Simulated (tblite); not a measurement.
**Geometry relaxation of C7H14Si2 (part 1 of 2)**

C7H14Si2, computed with GFN2-xTB geometry optimisation, gas phase (tblite 0.8.0).

It belongs to a series of runs on one base structure; here: H on C replaced by cBu.

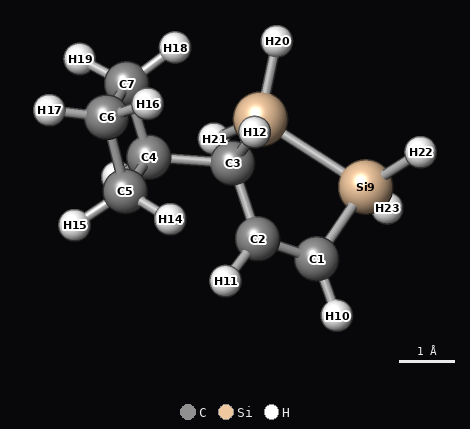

*The input geometry (ball-and-stick view, seen at a tilt; atoms are numbered from 1 in the order of the input).*

Bond lengths as drawn: C–C 1.30 to 1.53 Å, C–H 1.09 to 1.13 Å, C–Si 1.84 to 1.88 Å, H–Si 1.44 to 1.46 Å and Si–Si 2.28 Å.

Results in brief

```csv
quantity,value
outcome,converged
total energy,−694.5533 eV
hardware,"1 CPU thread, shared host"
wall time,1.8 s
peak memory,0.18 GiB
```

Input file
```
{"job": {"kind": "relax", "xc": "GFN2-xTB", "basis": "xTB"}, "charge": 0, "multiplicity": 1}
C      2.480600    -0.166300    -1.054000
C      1.179700    -0.105000    -1.123900
C      0.353400    -0.149600     0.071100
C     -0.949400     0.645200    -0.090100
C     -1.737000     0.040800    -1.229900
C     -2.776800    -0.545700    -0.285700
C     -2.014700     0.129300     0.845800
Si     1.298400     0.604100     1.506400
Si     3.209200    -0.290800     0.631100
H      3.124600    -0.139600    -1.943300
H      0.681000    -0.031800    -2.140300
H      0.035100    -1.200000     0.303000
H     -0.854000     1.729700    -0.171700
H     -1.206300    -0.774100    -1.801700
H     -2.194200     0.836500    -1.872300
H     -2.664700    -1.657300    -0.263500
H     -3.789300    -0.175000    -0.428500
H     -1.606300    -0.652400     1.526300
H     -2.573300     0.952300     1.352000
H      0.975300    -0.022900     2.785500
H      1.309100     2.049200     1.496700
H      3.380200    -1.658700     1.035800
H      4.334600     0.609000     0.861200
```

The first line tells a small driver script what to run in tblite; the rest is the geometry in Å.

Command:
```bash
OMP_NUM_THREADS=1 python <driver script> task.json out
```

What the program printed
```
step      E/eV     max force
  0    -693.58293    2.472
  1    -693.89230    1.512
  2    -694.00303    0.738
  3    -694.11260    0.677
  4    -694.21238    0.573
  5    -694.26533    0.554
  6    -694.31052    0.341
  7    -694.33353    0.338
  8    -694.35316    0.337
  9    -694.37606    0.335
 10    -694.40007    0.363
 11    -694.41766    0.355
 12    -694.42799    0.235
 13    -694.43445    0.149
 14    -694.43913    0.144
 15    -694.44227    0.110
 16    -694.44446    0.096
 17    -694.44644    0.087
 18    -694.44839    0.084
 19    -694.45008    0.079
 20    -694.45147    0.075
 21    -694.45276    0.073
 22    -694.45408    0.081
 23    -694.45531    0.090
 24    -694.45632    0.078
 25    -694.45724    0.060
 26    -694.45830    0.072
 27    -694.45960    0.095
 28    -694.46094    0.087
 29    -694.46207    0.064
 30    -694.46297    0.071
 31    -694.46385    0.071
 32    -694.46489    0.089
 33    -694.46617    0.096
 34    -694.46775    0.093
 35    -694.46961    0.108
 36    -694.47155    0.102
 37    -694.47340    0.103
 38    -694.47523    0.113
 39    -694.47725    0.099
 40    -694.47949    0.100
 41    -694.48167    0.102
 42    -694.48369    0.087
 43    -694.48591    0.118
 44    -694.48887    0.138
 45    -694.49283    0.145
 46    -694.49708    0.146
 47    -694.50050    0.107
 48    -694.50290    0.108
 49    -694.50487    0.110
 50    -694.50691    0.097
 51    -694.50848    0.100
 52    -694.50979    0.081
 53    -694.51061    0.054
 54    -694.51139    0.048
 55    -694.51207    0.069
 56    -694.51329    0.088
 57    -694.51439    0.079
 58    -694.51542    0.063
 59    -694.51622    0.063
 60    -694.51701    0.060
 61    -694.51789    0.074
 62    -694.51876    0.062
 63    -694.51934    0.054
 64    -694.51965    0.042
 65    -694.51989    0.041
 66    -694.52019    0.045
 67    -694.52052    0.043
 68    -694.52081    0.040
 69    -694.52102    0.037
 70    -694.52122    0.037
 71    -694.52146    0.032
 72    -694.52179    0.040
 73    -694.52209    0.042
 74    -694.52246    0.051
 75    -694.52292    0.051
 76    -694.52344    0.038
 77    -694.52387    0.031
 78    -694.52415    0.031
 79    -694.52437    0.036
 80    -694.52465    0.039
 81    -694.52506    0.043
 82    -694.52554    0.041
 83    -694.52601    0.040
 84    -694.52643    0.043
 85    -694.52685    0.039
 86    -694.52733    0.050
 87    -694.52787    0.053
 88    -694.52844    0.048
 89    -694.52902    0.040
 90    -694.52962    0.045
 91    -694.53026    0.057
 92    -694.53091    0.063
 93    -694.53146    0.048
 94    -694.53182    0.044
 95    -694.53209    0.043
 96    -694.53235    0.035
 97    -694.53294    0.043
 98    -694.53329    0.038
 99    -694.53377    0.039
100    -694.53402    0.033
101    -694.53420    0.031
102    -694.53438    0.034
103    -694.53466    0.039
104    -694.53493    0.049
105    -694.53519    0.038
106    -694.53540    0.026
107    -694.53558    0.024
108    -694.53574    0.025
109    -694.53586    0.024
110    -694.53596    0.020
111    -694.53605    0.022
112    -694.53616    0.023
113    -694.53629    0.029
114    -694.53646    0.029
115    -694.53668    0.029
116    -694.53694    0.035
117    -694.53720    0.040
118    -694.53744    0.035
119    -694.53764    0.028
120    -694.53783    0.032
121    -694.53801    0.028
122    -694.53818    0.031
123    -694.53831    0.035
124    -694.53842    0.023
125    -694.53850    0.024
126    -694.53857    0.018
127    -694.53863    0.017
128    -694.53868    0.020
129    -694.53872    0.018
130    -694.53876    0.012
131    -694.53879    0.011
132    -694.53883    0.012
133    -694.53885    0.012
134    -694.53888    0.013
135    -694.53891    0.013
136    -694.53895    0.016
137    -694.53898    0.012
138    -694.53901    0.011
139    -694.53904    0.011
140    -694.53908    0.021
141    -694.53914    0.029
142    -694.53923    0.030
143    -694.53932    0.020
144    -694.53940    0.016
145    -694.53946    0.019
146    -694.53952    0.025
147    -694.53959    0.023
148    -694.53965    0.018
149    -694.53971    0.016
150    -694.53977    0.018
151    -694.53983    0.024
152    -694.53988    0.020
153    -694.53993    0.017
154    -694.54000    0.015
155    -694.54005    0.023
156    -694.54017    0.033
157    -694.54030    0.034
158    -694.54049    0.038
159    -694.54070    0.036
160    -694.54100    0.040
161    -694.54145    0.068
162    -694.54192    0.104
163    -694.53166    0.477
164    -694.54281    0.066
165    -694.54332    0.050
166    -694.54247    0.279
167    -694.54527    0.052
168    -694.54620    0.043
169    -694.53888    0.399
170    -694.54711    0.041
171    -694.54769    0.036
172    -694.54547    0.277
173    -694.54870    0.034
174    -694.54909    0.036
175    -694.54955    0.088
176    -694.54977    0.062
177    -694.55019    0.020
178    -694.55043    0.020
179    -694.55078    0.028
180    -694.55108    0.036
181    -694.55143    0.046
182    -694.55182    0.052
183    -694.55211    0.055
184    -694.55241    0.040
185    -694.55265    0.033
186    -694.55280    0.021
187    -694.55289    0.015
188    -694.55294    0.014
189    -694.55301    0.012
190    -694.55308    0.014
191    -694.55313    0.014
192    -694.55317    0.014
193    -694.55321    0.013
194    -694.55325    0.013
195    -694.55327    0.010
```

Trajectory as extended XYZ (Å, eV, eV/Å), 10 of the 196 frames kept, from step=0 to step=195
```
23
Properties=species:S:1:pos:R:3:forces:R:3 step=0 energy=-693.58293
C     2.4806   -0.1663   -1.0540    1.9760  -0.1300  -1.1520
C     1.1797   -0.1050   -1.1239   -1.0310   0.0590  -2.2460
C     0.3534   -0.1496    0.0711   -1.6250   0.3760   0.8030
C    -0.9494    0.6452   -0.0901    0.3820  -0.8970  -0.6880
C    -1.7370    0.0408   -1.2299   -0.8020   0.0340  -2.2470
C    -2.7768   -0.5457   -0.2857    0.3490  -0.5960  -0.0170
C    -2.0147    0.1293    0.8458   -0.5040   0.0500   1.8190
Si    1.2984    0.6041    1.5064    1.0270  -0.5480   0.8610
Si    3.2092   -0.2908    0.6311    0.3430   0.7090   0.9380
H     3.1246   -0.1396   -1.9433   -0.4710  -0.0560   0.2280
H     0.6810   -0.0318   -2.1403    0.4600   0.0120   1.2120
H     0.0351   -1.2000    0.3030    0.3850   0.6360  -0.2450
H    -0.8540    1.7297   -0.1717    0.3660  -0.1740   0.2140
H    -1.2063   -0.7741   -1.8017   -0.6080   1.1840   0.1620
H    -2.1942    0.8365   -1.8723    0.5530  -0.8880  -0.0540
H    -2.6647   -1.6573   -0.2635   -0.7470   0.8520   0.1010
H    -3.7893   -0.1750   -0.4285   -0.0100  -0.4840  -0.0320
H    -1.6063   -0.6524    1.5263   -0.4570   0.9850   0.1970
H    -2.5733    0.9523    1.3520    0.3660  -0.8970   0.0200
H     0.9753   -0.0229    2.7855   -0.3550   0.2300   0.1050
H     1.3091    2.0492    1.4967   -0.3310   0.2980   0.1060
H     3.3802   -1.6587    1.0358    0.3880  -0.5240   0.0680
H     4.3346    0.6090    0.8612    0.3470  -0.2320  -0.1520
23
Properties=species:S:1:pos:R:3:forces:R:3 step=22 energy=-694.45408
C     2.5759   -0.1753   -1.0491   -0.0010   0.0270   0.0000
C     1.2528   -0.0509   -1.1339    0.0410  -0.0120  -0.0290
C     0.3574   -0.1026    0.0691    0.0360  -0.0120  -0.0160
C    -0.9855    0.5782   -0.1451    0.0380  -0.0320   0.0000
C    -1.8477    0.0159   -1.2955    0.0330   0.0230  -0.0480
C    -2.8428   -0.5520   -0.2760    0.0020   0.0040  -0.0330
C    -2.0673    0.1331    0.8580   -0.0150   0.0430   0.0270
Si    1.3630    0.5579    1.5805    0.0020  -0.0810  -0.0030
Si    3.3309   -0.2580    0.6767    0.0090   0.0250  -0.0290
H     3.1740   -0.1935   -1.9510   -0.0400   0.0080   0.0230
H     0.7619    0.0564   -2.0964    0.0230   0.0080   0.0330
H     0.1472   -1.1663    0.2515    0.0200   0.0160   0.0010
H    -0.8432    1.6608   -0.1996   -0.0150  -0.0260   0.0040
H    -1.3598   -0.7258   -1.9253   -0.0070  -0.0270   0.0220
H    -2.2632    0.7923   -1.9348   -0.0460  -0.0090  -0.0230
H    -2.8327   -1.6383   -0.2212    0.0070  -0.0290   0.0220
H    -3.8710   -0.2245   -0.4057   -0.0440   0.0320   0.0230
H    -1.7164   -0.5336    1.6444    0.0280   0.0140  -0.0220
H    -2.6019    0.9571    1.3215   -0.0510   0.0580   0.0170
H     0.8075    0.0356    2.8348    0.0080  -0.0250  -0.0070
H     1.1951    2.0177    1.6412    0.0050  -0.0210   0.0040
H     3.6693   -1.6483    1.0162    0.0050  -0.0150   0.0370
H     4.5918    0.4910    0.7498   -0.0380   0.0330  -0.0050
23
Properties=species:S:1:pos:R:3:forces:R:3 step=43 energy=-694.48591
C     2.5947   -0.1466   -1.0538    0.0400  -0.0420   0.0490
C     1.2708   -0.0484   -1.1486    0.0080  -0.0380  -0.0010
C     0.3473   -0.1670    0.0271    0.0160   0.0330   0.0180
C    -0.9667    0.5602   -0.2061   -0.0310   0.0420   0.0330
C    -1.8664   -0.0552   -1.2985   -0.0290   0.0330   0.0070
C    -2.8710   -0.4953   -0.2227    0.0200   0.0020   0.0130
C    -2.0526    0.2539    0.8407   -0.0310  -0.0140   0.0310
Si    1.3176    0.3780    1.6020    0.1030   0.0410   0.0390
Si    3.3480   -0.2221    0.6744    0.0200  -0.0090   0.0620
H     3.1942   -0.1267   -1.9537    0.0080   0.0420   0.0110
H     0.7899    0.1017   -2.1087   -0.0050  -0.0530  -0.0500
H     0.1009   -1.2334    0.1294    0.0490   0.0100   0.0400
H    -0.7780    1.6270   -0.3397    0.0340   0.0290  -0.0300
H    -1.4094   -0.8617   -1.8704   -0.0370  -0.0180   0.0280
H    -2.2670    0.6793   -1.9924   -0.0310   0.0300  -0.0570
H    -2.8969   -1.5741   -0.0754   -0.0340   0.0290   0.0200
H    -3.8899   -0.1325   -0.3574    0.0580  -0.0420  -0.0220
H    -1.7135   -0.3468    1.6810    0.0170  -0.0740   0.0100
H    -2.5503    1.1349    1.2391   -0.0140   0.0520  -0.0460
H     0.7949   -0.2653    2.8124   -0.0200  -0.0480  -0.0300
H     1.1344    1.8231    1.8089   -0.0650  -0.0350  -0.0150
H     3.8680   -1.5478    1.0556   -0.0400   0.0370  -0.0930
H     4.4962    0.6918    0.7668   -0.0350  -0.0040  -0.0160
23
Properties=species:S:1:pos:R:3:forces:R:3 step=65 energy=-694.51989
C     2.6212   -0.0725   -1.0432   -0.0060   0.0090  -0.0150
C     1.2975   -0.1205   -1.1657   -0.0020   0.0110   0.0030
C     0.3510   -0.2424   -0.0073    0.0080  -0.0130   0.0030
C    -0.9299    0.5418   -0.2719    0.0160  -0.0120  -0.0040
C    -1.8901   -0.1212   -1.2842    0.0020   0.0160  -0.0040
C    -2.8908   -0.3948   -0.1521   -0.0100   0.0090  -0.0030
C    -2.0133    0.4126    0.8149    0.0110  -0.0020   0.0080
Si    1.2758    0.1918    1.6286    0.0020   0.0020   0.0180
Si    3.3625   -0.0923    0.6885   -0.0380  -0.0160  -0.0010
H     3.2319   -0.0139   -1.9338    0.0070  -0.0040  -0.0070
H     0.8279   -0.0834   -2.1448    0.0090  -0.0090   0.0140
H     0.0701   -1.3025    0.0575   -0.0220  -0.0070   0.0080
H    -0.6771    1.5773   -0.5138    0.0250  -0.0150  -0.0040
H    -1.4965   -1.0110   -1.7745   -0.0060   0.0150   0.0010
H    -2.2639    0.5591   -2.0471   -0.0140   0.0080  -0.0020
H    -2.9764   -1.4479    0.1087    0.0120  -0.0030   0.0060
H    -3.8904    0.0042   -0.3087   -0.0200   0.0060  -0.0190
H    -1.6995   -0.1127    1.7144    0.0100  -0.0260   0.0000
H    -2.4514    1.3655    1.1052    0.0030   0.0020   0.0020
H     0.8263   -0.7229    2.6882    0.0100   0.0140  -0.0020
H     0.8983    1.5429    2.0609   -0.0200  -0.0030  -0.0010
H     4.0276   -1.3785    0.9414    0.0230   0.0050   0.0140
H     4.3843    0.9484    0.8490    0.0010   0.0130  -0.0160
```

Hardware: one thread of Arm Neoverse V2. The machine was shared with other jobs.
